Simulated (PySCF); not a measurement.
# AlP with other numerical set-ups, part 2 of 2

PySCF 2.14.0; each run moves one setting of the base script, with the edits that it forces.

### Step 4. Jorge-dzp

Run 2 changes basis set: def2-svp → jorge-dzp.

File input.py:

```python
from pyscf import gto, scf

mol = gto.M(
    atom='Al 0 0 0; P 0 0 2.26',
    basis='jorge-dzp',
    charge=0,
    spin=0,
    verbose=4,
)
mf = scf.RHF(mol)
mf.kernel()
mf.analyze()
print('orbital energies (hartree):', mf.mo_energy[..., max(0, mol.nelec[1]-3):mol.nelec[0]+3].round(4))
```

Run with:

```console
$ python input.py
```

The log of the run:

```text
[... 14 set-up lines left out, the same as in an earlier log ...]
number of shells = 24
number of NR pGTOs = 88
number of NR cGTOs = 48
basis = jorge-dzp
[... 18 set-up lines left out, the same as in an earlier log ...]
init E= -582.402439444939
  HOMO = -0.19749597741028  LUMO = -0.142682048241761  gap/eV = 1.49156
cycle= 1 E= -582.443824645321  delta_E= -0.0414  |g|= 0.345  |ddm|=  1.5
  HOMO = -0.219032655324528  LUMO = -0.0800214774246086  gap/eV = 3.78269
cycle= 2 E= -582.433040981693  delta_E= 0.0108  |g|= 0.43  |ddm|=  1.1
  HOMO = -0.275664556990739  LUMO = -0.0769315083519189  gap/eV = 5.40780
cycle= 3 E= -582.52214794461  delta_E= -0.0891  |g|= 0.0307  |ddm|= 0.537
  HOMO = -0.281875312596373  LUMO = -0.064962484714485  gap/eV = 5.90250
cycle= 4 E= -582.523032932702  delta_E= -0.000885  |g|= 0.0119  |ddm|= 0.0594
  HOMO = -0.284347438429147  LUMO = -0.0627574199544654  gap/eV = 6.02977
cycle= 5 E= -582.523288179433  delta_E= -0.000255  |g|= 0.00553  |ddm|= 0.0378
  HOMO = -0.284088524101036  LUMO = -0.0618458739696592  gap/eV = 6.04753
cycle= 6 E= -582.523371120546  delta_E= -8.29e-05  |g|= 0.00307  |ddm|= 0.0238
  HOMO = -0.284721762427849  LUMO = -0.0616310100284778  gap/eV = 6.07061
cycle= 7 E= -582.523403958947  delta_E= -3.28e-05  |g|= 0.000912  |ddm|= 0.022
  HOMO = -0.284657612440052  LUMO = -0.0613349553306932  gap/eV = 6.07692
cycle= 8 E= -582.523406070215  delta_E= -2.11e-06  |g|= 0.000127  |ddm|= 0.00624
  HOMO = -0.284684711257468  LUMO = -0.0613359309625565  gap/eV = 6.07763
cycle= 9 E= -582.523406086555  delta_E= -1.63e-08  |g|= 2.14e-05  |ddm|= 0.000533
  HOMO = -0.284687057204406  LUMO = -0.0613395551208669  gap/eV = 6.07760
cycle= 10 E= -582.523406087054  delta_E= -4.99e-10  |g|= 3.04e-06  |ddm|= 0.000102
  HOMO = -0.284687892613896  LUMO = -0.061339591634848  gap/eV = 6.07762
Extra cycle  E= -582.523406087058  delta_E= -4.09e-12  |g|= 1.23e-06  |ddm|= 1.05e-05
converged SCF energy = -582.523406087058
**** SCF Summaries ****
Total Energy =                        -582.523406087057992
Nuclear Repulsion Energy =              45.659095632477886
One-electron Energy =                 -899.353520031073344
Two-electron Energy =                  271.171018311537523
Two-electron Coulomb Energy =          311.821257457778245
DFT Exchange-Correlation Energy =      -40.650239146240722
HOMO-LUMO gap [eV] =                     6.077616834852018
**** MO energy ****
MO #1   energy= -79.9290308612036  occ= 2
MO #2   energy= -58.5490129054828  occ= 2
MO #3   energy= -7.47599165654219  occ= 2
MO #4   energy= -5.36849669909249  occ= 2
MO #5   energy= -5.36503731345491  occ= 2
MO #6   energy= -5.36503731345487  occ= 2
MO #7   energy= -4.95994230513004  occ= 2
MO #8   energy= -3.26846709606712  occ= 2
MO #9   energy= -3.26730084269006  occ= 2
MO #10  energy= -3.26730084268997  occ= 2
MO #11  energy= -0.716552200018597 occ= 2
MO #12  energy= -0.404199584767255 occ= 2
MO #13  energy= -0.284687892613931 occ= 2
MO #14  energy= -0.284687892613896 occ= 2
MO #15  energy= -0.061339591634848 occ= 0
MO #16  energy= 0.038052846961147  occ= 0
MO #17  energy= 0.0380528469612595 occ= 0
MO #18  energy= 0.132678347695034  occ= 0
MO #19  energy= 0.231806869036559  occ= 0
MO #20  energy= 0.298132707517676  occ= 0
MO #21  energy= 0.298132707517828  occ= 0
MO #22  energy= 0.336558654068746  occ= 0
MO #23  energy= 0.412817081488511  occ= 0
MO #24  energy= 0.412817081488519  occ= 0
MO #25  energy= 0.423707482884041  occ= 0
MO #26  energy= 0.423707482884135  occ= 0
MO #27  energy= 0.457639891810366  occ= 0
MO #28  energy= 0.621155807322051  occ= 0
MO #29  energy= 0.621155807322131  occ= 0
MO #30  energy= 0.629758907071079  occ= 0
MO #31  energy= 0.741790203752466  occ= 0
MO #32  energy= 0.741790203752508  occ= 0
MO #33  energy= 0.765413788967573  occ= 0
MO #34  energy= 0.867667438021868  occ= 0
MO #35  energy= 0.867667438021965  occ= 0
MO #36  energy= 1.12661823409617   occ= 0
MO #37  energy= 1.80684323676857   occ= 0
MO #38  energy= 1.80684323676862   occ= 0
MO #39  energy= 1.91874224752694   occ= 0
MO #40  energy= 3.3826938811583    occ= 0
MO #41  energy= 3.38269388115838   occ= 0
MO #42  energy= 3.46015866583933   occ= 0
MO #43  energy= 9.85941993455593   occ= 0
MO #44  energy= 20.4918732617751   occ= 0
MO #45  energy= 67.4936853091882   occ= 0
MO #46  energy= 128.090011812828   occ= 0
MO #47  energy= 364.576629250824   occ= 0
MO #48  energy= 652.659406575631   occ= 0
 ** Mulliken pop on meta-lowdin orthogonal AOs  **
 ** Mulliken pop  **
pop of  0 Al 1s           1.99997
pop of  0 Al 2s           1.99984
pop of  0 Al 3s           1.61224
pop of  0 Al 4s           0.00117
pop of  0 Al 5s           0.00005
pop of  0 Al 6s           0.00003
pop of  0 Al 7s           0.00003
pop of  0 Al 2px          2.00000
pop of  0 Al 2py          2.00000
pop of  0 Al 2pz          1.99997
pop of  0 Al 3px          0.41632
pop of  0 Al 3py          0.41632
pop of  0 Al 3pz          0.20772
pop of  0 Al 4px          0.00001
pop of  0 Al 4py          0.00001
pop of  0 Al 4pz          0.00175
pop of  0 Al 5px          0.00000
pop of  0 Al 5py          0.00000
pop of  0 Al 5pz          0.00028
pop of  0 Al 3dxy         0.00000
pop of  0 Al 3dyz         0.01140
pop of  0 Al 3dz^2        0.00170
pop of  0 Al 3dxz         0.01140
pop of  0 Al 3dx2-y2      0.00000
pop of  1 P 1s            1.99994
pop of  1 P 2s            1.99920
pop of  1 P 3s            1.78929
pop of  1 P 4s            0.00095
pop of  1 P 5s            0.00017
pop of  1 P 6s            0.00014
pop of  1 P 7s            0.00002
pop of  1 P 2px           1.99999
pop of  1 P 2py           1.99999
pop of  1 P 2pz           1.99988
pop of  1 P 3px           1.56537
pop of  1 P 3py           1.56537
pop of  1 P 3pz           0.38239
pop of  1 P 4px           0.00228
pop of  1 P 4py           0.00228
pop of  1 P 4pz           0.00030
pop of  1 P 5px           0.00058
pop of  1 P 5py           0.00058
pop of  1 P 5pz           0.00003
pop of  1 P 3dxy          0.00000
pop of  1 P 3dyz          0.00406
pop of  1 P 3dz^2         0.00294
pop of  1 P 3dxz          0.00406
pop of  1 P 3dx2-y2       0.00000
 ** Mulliken atomic charges  **
charge of    0Al =      0.31982
charge of    1P =     -0.31982
Dipole moment(X, Y, Z, Debye):  0.00000,  0.00000, -4.22793
orbital energies (hartree): [-0.4042 -0.2847 -0.2847 -0.0613  0.0381  0.0381]
```

Wall time 1.1 s (1 thread, shared host).

This run: E(SCF) = -582.523406 Eh (-5.1808 eV from the base), 10 cycles, μ = 4.23 D.

### Step 5. Def2-svpd

Run 3 changes basis set: def2-svp → def2-svpd.

File input.py:

```python
from pyscf import gto, scf

mol = gto.M(
    atom='Al 0 0 0; P 0 0 2.26',
    basis='def2-svpd',
    charge=0,
    spin=0,
    verbose=4,
)
mf = scf.RHF(mol)
mf.kernel()
mf.analyze()
print('orbital energies (hartree):', mf.mo_energy[..., max(0, mol.nelec[1]-3):mol.nelec[0]+3].round(4))
```

Run with:

```console
$ python input.py
```

The log of the run:

```text
[... 14 set-up lines left out, the same as in an earlier log ...]
number of shells = 20
number of NR pGTOs = 84
[... 1 set-up line left out, the same as in an earlier log ...]
basis = def2-svpd
[... 18 set-up lines left out, the same as in an earlier log ...]
init E= -582.230482879158
  HOMO = -0.198942857927055  LUMO = -0.144679950175894  gap/eV = 1.47657
cycle= 1 E= -582.259125207463  delta_E= -0.0286  |g|= 0.338  |ddm|= 1.57
  HOMO = -0.219778098303913  LUMO = -0.086323804561695  gap/eV = 3.63148
cycle= 2 E= -582.250525151965  delta_E= 0.0086  |g|= 0.415  |ddm|= 1.21
  HOMO = -0.276125321526971  LUMO = -0.0809539900248848  gap/eV = 5.31088
cycle= 3 E= -582.336774973674  delta_E= -0.0862  |g|= 0.0274  |ddm|= 0.602
  HOMO = -0.283088964093831  LUMO = -0.0683559779019673  gap/eV = 5.84318
cycle= 4 E= -582.337656447082  delta_E= -0.000881  |g|= 0.0101  |ddm|= 0.079
  HOMO = -0.284916138924002  LUMO = -0.0676267390804659  gap/eV = 5.91275
cycle= 5 E= -582.337845474316  delta_E= -0.000189  |g|= 0.00501  |ddm|= 0.037
  HOMO = -0.284603702788179  LUMO = -0.0667846893519772  gap/eV = 5.92716
cycle= 6 E= -582.337914506347  delta_E= -6.9e-05  |g|= 0.00285  |ddm|= 0.0242
  HOMO = -0.285209186005968  LUMO = -0.0666470629593801  gap/eV = 5.94738
cycle= 7 E= -582.337942756374  delta_E= -2.83e-05  |g|= 0.000853  |ddm|= 0.0218
  HOMO = -0.285254400619502  LUMO = -0.0664303330530192  gap/eV = 5.95451
cycle= 8 E= -582.337945083436  delta_E= -2.33e-06  |g|= 9.82e-05  |ddm|= 0.00795
  HOMO = -0.285267814277515  LUMO = -0.0664411567922729  gap/eV = 5.95458
cycle= 9 E= -582.337945094198  delta_E= -1.08e-08  |g|= 1.52e-05  |ddm|= 0.00052
  HOMO = -0.285269973282202  LUMO = -0.0664390171901419  gap/eV = 5.95469
cycle= 10 E= -582.337945094642  delta_E= -4.45e-10  |g|= 1.95e-06  |ddm|= 0.000105
  HOMO = -0.285269798905156  LUMO = -0.0664390733834568  gap/eV = 5.95469
Extra cycle  E= -582.337945094645  delta_E= -2.73e-12  |g|= 7.29e-07  |ddm|= 7.39e-06
converged SCF energy = -582.337945094645
**** SCF Summaries ****
Total Energy =                        -582.337945094645193
Nuclear Repulsion Energy =              45.659095632477886
One-electron Energy =                 -898.975056267200898
Two-electron Energy =                  270.978015540077934
Two-electron Coulomb Energy =          311.601503036344980
DFT Exchange-Correlation Energy =      -40.623487496267046
HOMO-LUMO gap [eV] =                     5.954687345207635
**** MO energy ****
MO #1   energy= -79.9142383642935  occ= 2
MO #2   energy= -58.5310099475935  occ= 2
MO #3   energy= -7.47914096675216  occ= 2
MO #4   energy= -5.37798267855974  occ= 2
MO #5   energy= -5.37329563754472  occ= 2
MO #6   energy= -5.37329563754472  occ= 2
MO #7   energy= -4.9595129606444   occ= 2
MO #8   energy= -3.27105241151465  occ= 2
MO #9   energy= -3.2703314554607   occ= 2
MO #10  energy= -3.27033145546069  occ= 2
MO #11  energy= -0.715789362793223 occ= 2
MO #12  energy= -0.402992734904436 occ= 2
MO #13  energy= -0.285269798905159 occ= 2
MO #14  energy= -0.285269798905156 occ= 2
MO #15  energy= -0.0664390733834568 occ= 0
MO #16  energy= 0.0326198443616972 occ= 0
MO #17  energy= 0.0326198443616984 occ= 0
MO #18  energy= 0.0637762290341921 occ= 0
MO #19  energy= 0.0975042913051145 occ= 0
MO #20  energy= 0.144037812498194  occ= 0
MO #21  energy= 0.144037812498195  occ= 0
MO #22  energy= 0.188625345887736  occ= 0
MO #23  energy= 0.193974969724722  occ= 0
MO #24  energy= 0.19397496972473   occ= 0
MO #25  energy= 0.259636451728499  occ= 0
MO #26  energy= 0.283867096529828  occ= 0
MO #27  energy= 0.283867096529832  occ= 0
MO #28  energy= 0.290471761464611  occ= 0
MO #29  energy= 0.321039330127569  occ= 0
MO #30  energy= 0.321039330127574  occ= 0
MO #31  energy= 0.363726930094508  occ= 0
MO #32  energy= 0.466489045981248  occ= 0
MO #33  energy= 0.466489045981252  occ= 0
MO #34  energy= 0.634203707161484  occ= 0
MO #35  energy= 0.651788098460114  occ= 0
MO #36  energy= 0.651788098460115  occ= 0
MO #37  energy= 0.687830341638957  occ= 0
MO #38  energy= 0.687830341638969  occ= 0
MO #39  energy= 0.713407417049706  occ= 0
MO #40  energy= 0.777753514803847  occ= 0
MO #41  energy= 0.960031735558544  occ= 0
MO #42  energy= 0.960031735558551  occ= 0
MO #43  energy= 1.01088922123922   occ= 0
MO #44  energy= 1.01088922123923   occ= 0
MO #45  energy= 1.01427645995442   occ= 0
MO #46  energy= 1.01427645995443   occ= 0
MO #47  energy= 1.08020984651032   occ= 0
MO #48  energy= 1.30061597689522   occ= 0
 ** Mulliken pop on meta-lowdin orthogonal AOs  **
 ** Mulliken pop  **
pop of  0 Al 1s           2.00000
pop of  0 Al 2s           1.99985
pop of  0 Al 3s           1.61107
pop of  0 Al 4s           0.00106
pop of  0 Al 5s           0.00005
pop of  0 Al 2px          1.99999
pop of  0 Al 2py          1.99999
pop of  0 Al 2pz          1.99995
pop of  0 Al 3px          0.41770
pop of  0 Al 3py          0.41770
pop of  0 Al 3pz          0.21291
pop of  0 Al 4px          0.00012
pop of  0 Al 4py          0.00012
pop of  0 Al 4pz          0.00232
pop of  0 Al 3dxy         0.00000
pop of  0 Al 3dyz         0.01449
pop of  0 Al 3dz^2        0.00181
pop of  0 Al 3dxz         0.01449
pop of  0 Al 3dx2-y2      0.00000
pop of  0 Al 4dxy         0.00000
pop of  0 Al 4dyz         0.00286
pop of  0 Al 4dz^2        0.00047
pop of  0 Al 4dxz         0.00286
pop of  0 Al 4dx2-y2      0.00000
pop of  1 P 1s            1.99999
pop of  1 P 2s            1.99916
pop of  1 P 3s            1.78496
pop of  1 P 4s            0.00132
pop of  1 P 5s            0.00028
pop of  1 P 2px           1.99999
pop of  1 P 2py           1.99999
pop of  1 P 2pz           1.99989
pop of  1 P 3px           1.55883
pop of  1 P 3py           1.55883
pop of  1 P 3pz           0.38193
pop of  1 P 4px           0.00175
pop of  1 P 4py           0.00175
pop of  1 P 4pz           0.00010
pop of  1 P 3dxy          0.00000
pop of  1 P 3dyz          0.00427
pop of  1 P 3dz^2         0.00287
pop of  1 P 3dxz          0.00427
pop of  1 P 3dx2-y2       0.00000
pop of  1 P 4dxy          0.00000
pop of  1 P 4dyz          0.00000
pop of  1 P 4dz^2         0.00002
pop of  1 P 4dxz          0.00000
pop of  1 P 4dx2-y2       0.00000
 ** Mulliken atomic charges  **
charge of    0Al =      0.30020
charge of    1P =     -0.30020
Dipole moment(X, Y, Z, Debye): -0.00000, -0.00000, -4.38762
orbital energies (hartree): [-0.403  -0.2853 -0.2853 -0.0664  0.0326  0.0326]
```

Wall time 0.92 s (1 thread, shared host).

This run: E(SCF) = -582.337945 Eh (-0.1341 eV from the base), 10 cycles, μ = 4.39 D.

### Step 6. Side by side

The summary covers parts 1 to 2.

```
        run  E(SCF) (hartree)  from base (eV)  cycles  gap (eV)  SCF dipole (D)  functions
       base       -582.333016               0      10      6.04            4.05         36
aug-cc-pvdz       -582.531114         -5.3905      10      5.96            4.60         54
  jorge-dzp       -582.523406         -5.1808      10      6.08            4.23         48
  def2-svpd       -582.337945         -0.1341      10      5.96            4.39         48
```

Wall time on 1 thread, shared host, start-up included: base 0.93 s; aug-cc-pvdz 1 s; jorge-dzp 1.1 s; def2-svpd 0.92 s.

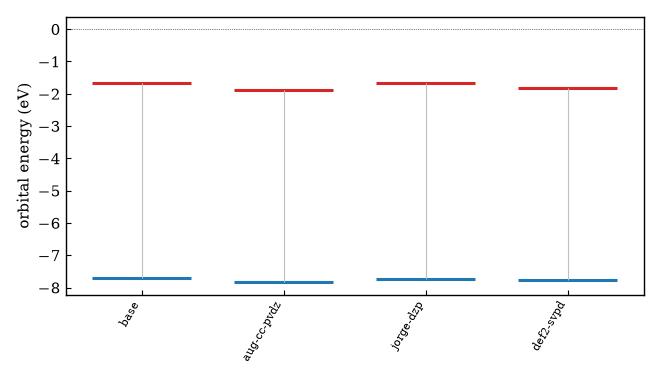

Frontier levels by run: filled blue, empty red.

**Reading.** The largest comparable shift of the SCF energy, -5.391 eV, comes with the run “aug-cc-pvdz”. aug-cc-pvdz (54 functions) gives an energy 5.39 eV lower than def2-svp (36). jorge-dzp (48 functions) gives an energy 5.18 eV lower than def2-svp (36). def2-svpd (48 functions) gives an energy 0.13 eV lower than def2-svp (36).
